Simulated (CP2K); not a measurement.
# C3H7PSi (SMILES C#CC[SiH2]P) at AM1

What is the vertical singlet–triplet gap of C3H7PSi at AM1? 

Program for the calculation: CP2K 2026.2.

7 further runs of the same task are left out: 2 that didn't finish, 5 set aside as unsound or not needed.

## Step 1: The structure to begin with

The species is C3H7PSi (12 atoms), meant as a singlet with charge 0. SMILES: `C#CC[SiH2]P`. The shape is that of a GFN2-xTB optimisation. This is one conformer, not always the lowest.

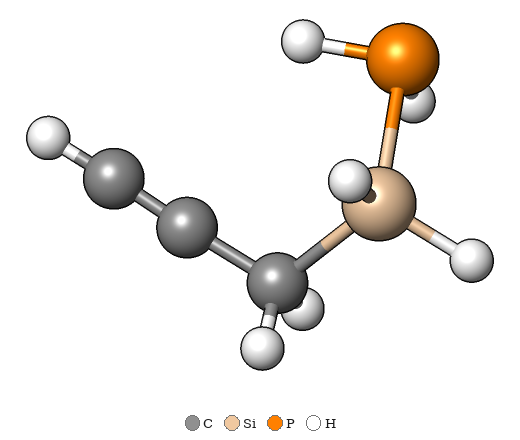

The structure, seen from a chosen angle (carbon grey, silicon light orange, phosphorus orange, hydrogen white).

## Step 2: Energy and gradient at AM1

calc.inp

```
&FORCE_EVAL
   METHOD QUICKSTEP
   &DFT
      &QS
         METHOD AM1
         EPS_DEFAULT 1.0E-10
         &SE
            &COULOMB
               CUTOFF [angstrom] 50
               RC_RANGE [angstrom] 0
            &END COULOMB
            &EXCHANGE
               CUTOFF [angstrom] 50
               RC_RANGE [angstrom] 0
            &END EXCHANGE
         &END SE
      &END QS
      &POISSON
         PERIODIC NONE
         POISSON_SOLVER ANALYTIC
      &END POISSON
      &SCF
         SCF_GUESS ATOMIC
         EPS_SCF 1.0E-06
         MAX_SCF 80
         ADDED_MOS 8
         &DIAGONALIZATION
            ALGORITHM STANDARD
         &END DIAGONALIZATION
         &MIXING
            METHOD DIRECT_P_MIXING
            ALPHA 0.4
         &END MIXING
      &END SCF
      &PRINT
         &MOMENTS
            PERIODIC F
            REFERENCE COM
            MAX_MOMENT 1
         &END MOMENTS
         &MO ON
            ENERGIES T
            OCCUPATION_NUMBERS T
            NDIGITS 6
            &EACH
               QS_SCF 0
            &END EACH
            ADD_LAST NUMERIC
         &END MO
         &HIRSHFELD OFF
         &END HIRSHFELD
      &END PRINT
   &END DFT
   &SUBSYS
      &CELL
         ABC 17.2 15.4 16.3
         PERIODIC NONE
      &END CELL
      &COORD
         C     -1.792700     0.219260     1.651390
         C     -0.655690    -0.014260     1.357100
         C      0.698850    -0.292140     0.950060
         Si     1.087170     0.484780    -0.768270
         P     -0.417270    -0.092490    -2.326660
         H     -2.779690     0.423170     1.941800
         H      1.385450     0.101420     1.701980
         H      0.840210    -1.375690     0.910970
         H      1.069550     1.946790    -0.654210
         H      2.409510     0.007530    -1.190180
         H     -0.334980    -1.453600    -2.083360
         H     -1.510410     0.045220    -1.490620
      &END COORD
      &TOPOLOGY
         &CENTER_COORDINATES
         &END CENTER_COORDINATES
      &END TOPOLOGY
   &END SUBSYS
   &PRINT
      &FORCES ON
      &END FORCES
   &END PRINT
&END FORCE_EVAL

&GLOBAL
   PROJECT_NAME calc
   RUN_TYPE ENERGY_FORCE
   PRINT_LEVEL MEDIUM
&END GLOBAL
```

Launch:

```sh
OMP_NUM_THREADS=1 cp2k.psmp calc.inp > calc.out
```

Output:

```text
CP2K| version string:                                       CP2K version 2026.2
[...]
 GLOBAL| Method name                                                        CP2K
[...]
 GLOBAL| Run type                                                   ENERGY_FORCE
[...]
                             - Atoms:                                         12
[...]
                             - Spherical basis functions:                     27
[...]
 Number of electrons:                                                         28
[...]
     1 P_Mix/Diag. 0.40E+00    0.0     0.95412981       -18.2512790899 -1.83E+01
[...]
    19 DIIS/Diag.  0.46E-06    0.0     0.00000078       -25.3371654840 -7.45E-12
  *** SCF run converged in    19 steps ***
  Core-core repulsion energy [eV]:                           1767.82001441572015
  Core Hamiltonian energy [eV]:                             -1037.47699816621548
  Two-electron integral energy [eV]:                        -2839.60470414333395
  Electronic energy [eV]:                                   -2457.27935023788268
  Total energy [eV]:                                         -689.45933582216242
  Atomic reference energy [eV]:                               691.68517670336416
  Heat of formation [kcal/mol]:                                51.32911417394404
[...]
 SE_DIPOLE| Moment [Debye]         -0.34510613       1.07908143      -2.87382214
 SE_DIPOLE| Derivative [a.u.]       0.00000000       0.00000000       0.00000000
 ENERGY| Total FORCE_EVAL ( QS ) energy [hartree]            -25.337165483999264
 FORCES| Atomic forces [hartree/bohr]
 FORCES|   Atom     x               y               z               |f|
 FORCES|      1  9.94401567E-03 -2.31275259E-03  1.23093388E-04   1.02101628E-02
 FORCES|      2  1.64277879E-02 -9.83717515E-04 -1.15790493E-02   2.01224824E-02
 FORCES|      3 -2.84673064E-02  1.73523901E-02 -1.44968660E-02   3.63545334E-02
 FORCES|      4  7.68744277E-04 -2.00385838E-03  1.88407598E-02   1.89626117E-02
 FORCES|      5 -7.71097453E-03 -1.10916857E-02  6.98967625E-03   1.52098716E-02
 FORCES|      6 -8.79245224E-03  1.88820965E-03  1.85505976E-03   9.18225456E-03
 FORCES|      7  1.37274915E-02  8.37675174E-03  1.18572939E-02   1.99802255E-02
 FORCES|      8  3.45560941E-03 -1.83343917E-02 -1.61508518E-03   1.87269767E-02
 FORCES|      9  3.27838647E-04 -2.30368795E-03 -5.57389916E-04   2.39272645E-03
 FORCES|     10 -2.47771703E-03  9.43610486E-04  5.49207764E-04   2.70760256E-03
 FORCES|     11  7.62468237E-04  5.55694806E-03 -5.91352190E-03   8.15050740E-03
 FORCES|     12  2.03449453E-03  2.91218380E-03 -6.05317849E-03   7.01861470E-03
 FORCES| Sum    -2.70616862E-16  3.12250226E-16  7.91033905E-16
[...]
```

Run time: 0.3 s. Hardware: 1 thread of Arm Neoverse V1, shared host.

## Step 3: The triplet

job.inp

```
&GLOBAL
  PROJECT job
  RUN_TYPE ENERGY_FORCE
  PRINT_LEVEL MEDIUM
&END GLOBAL

&FORCE_EVAL
  METHOD QUICKSTEP
  &DFT
    CHARGE 0
    MULTIPLICITY 3
    LSD T
    &QS
      METHOD AM1
      EPS_DEFAULT 1.0E-10
      &SE
        &COULOMB
          CUTOFF [angstrom] 50
          RC_RANGE [angstrom] 0
        &END COULOMB
        &EXCHANGE
          CUTOFF [angstrom] 50
          RC_RANGE [angstrom] 0
        &END EXCHANGE
      &END SE
    &END QS
    # cluster boundary conditions
    &POISSON
      PERIODIC NONE
      POISSON_SOLVER ANALYTIC
    &END POISSON
    # SCF settings
    &SCF
      SCF_GUESS ATOMIC
      EPS_SCF 1.0E-06
      MAX_SCF 50
      &OT ON
        MINIMIZER DIIS
        PRECONDITIONER FULL_ALL
      &END OT
      &OUTER_SCF
        EPS_SCF 1.0E-06
        MAX_SCF 5
      &END OUTER_SCF
    &END SCF
    # extra output
    &PRINT
      &MOMENTS
        PERIODIC F
        REFERENCE COM
        MAX_MOMENT 1
      &END MOMENTS
      &MO_CUBES
        NLUMO 5
        NHOMO -1
        WRITE_CUBE F
      &END MO_CUBES
      &HIRSHFELD OFF
      &END HIRSHFELD
    &END PRINT
  &END DFT
  &SUBSYS
    # vacuum box
    &CELL
      ABC [angstrom] 17.2 15.4 16.3
      PERIODIC NONE
    &END CELL
    &COORD
      C     -1.792700     0.219260     1.651390
      C     -0.655690    -0.014260     1.357100
      C      0.698850    -0.292140     0.950060
      Si     1.087170     0.484780    -0.768270
      P     -0.417270    -0.092490    -2.326660
      H     -2.779690     0.423170     1.941800
      H      1.385450     0.101420     1.701980
      H      0.840210    -1.375690     0.910970
      H      1.069550     1.946790    -0.654210
      H      2.409510     0.007530    -1.190180
      H     -0.334980    -1.453600    -2.083360
      H     -1.510410     0.045220    -1.490620
    &END COORD
    &TOPOLOGY
      &CENTER_COORDINATES
      &END CENTER_COORDINATES
    &END TOPOLOGY
  &END SUBSYS
  # extra output
  &PRINT
    &FORCES ON
    &END FORCES
  &END PRINT
&END FORCE_EVAL
```

Launch:

```sh
OMP_NUM_THREADS=1 cp2k.psmp job.inp > job.out
```

Output, cut to the lines that bear on the results:

```text
CP2K| version string:                                       CP2K version 2026.2
[...]
 GLOBAL| Method name                                                        CP2K
[...]
 GLOBAL| Run type                                                   ENERGY_FORCE
[...]
                             - Atoms:                                         12
[...]
                             - Spherical basis functions:                     27
[...]
 Number of electrons:                                                         15
[...]
     1 OT DIIS     0.15E+00    0.0     0.16008889       -19.9914647446 -2.00E+01
[...]
    13 OT DIIS     0.15E+00    0.0     0.00000061       -25.1915233351 -1.71E-09
  *** SCF run converged in    13 steps ***
  Core-core repulsion energy [eV]:                           1767.82001441572015
  Core Hamiltonian energy [eV]:                             -1031.75908739849092
  Two-electron integral energy [eV]:                        -2843.11427683905958
  Electronic energy [eV]:                                   -2453.31622581802048
  Total energy [eV]:                                         -685.49621140230056
  Atomic reference energy [eV]:                               691.68517670336416
  Heat of formation [kcal/mol]:                               142.72094166289156
[...]
 SE_DIPOLE| Moment [Debye]          0.89188020       1.48515173      -5.38200076
 SE_DIPOLE| Derivative [a.u.]       0.00000000       0.00000000       0.00000000
 *** WARNING in qs_scf_post_se.F:140 :: Printing of MO cube files not ***
 *** implemented for Semi-Empirical method.                           ***
 ENERGY| Total FORCE_EVAL ( QS ) energy [hartree]            -25.191523335205403
[...]
```

Run time: 1.3 s. Hardware: 1 thread of Arm Neoverse V1, shared host.

## Step 4: Results

At AM1:

| quantity | value |
| --- | --- |
| singlet: total energy | -25.33717 Eh |
| singlet: dipole moment | 3.09 D |
| singlet: HOMO energy | -10.25 eV |
| singlet: LUMO energy | -0.74 eV |
| singlet: HOMO–LUMO gap | 9.50 eV |
| singlet: heat of formation at this unrelaxed shape | 51.3 kcal/mol |
| singlet: largest force on an atom | 1.869 eV/Å |
| triplet: total energy | -25.19152 Eh |
| triplet: dipole moment | 5.65 D |
| triplet: heat of formation at this unrelaxed shape | 142.7 kcal/mol |
| triplet: largest force on an atom | 7.365 eV/Å |
| vertical energy of the triplet above the singlet | 3.963 eV |

In words: At this shape the triplet lies 3.96 eV (382 kJ/mol) above the singlet. The largest force (singlet) is 1.87 eV/Å: the shape isn't a stationary point for this species at this level.
